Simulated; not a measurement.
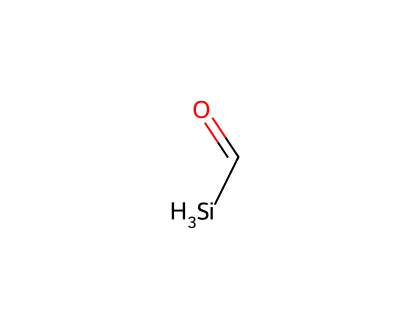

The geometry was computed by an optimisation with PBE0-D4/def2-TZVP. No frequency run is at hand to confirm it as a minimum. Properties computed with RKS PBE-D4/def2-TZVPP.

What does the calculation give?

The species is CH₄OSi (`O=C[SiH3]`).
- dispersion correction: −9.7 kJ/mol

Run time: the PBE-D4/def2-TZVPP run behind this (7 atoms in its input) took 0.9 s of wall time on 2 threads of Intel Xeon 6975P-C. The host was shared, so the time is rough. The program was a development build.
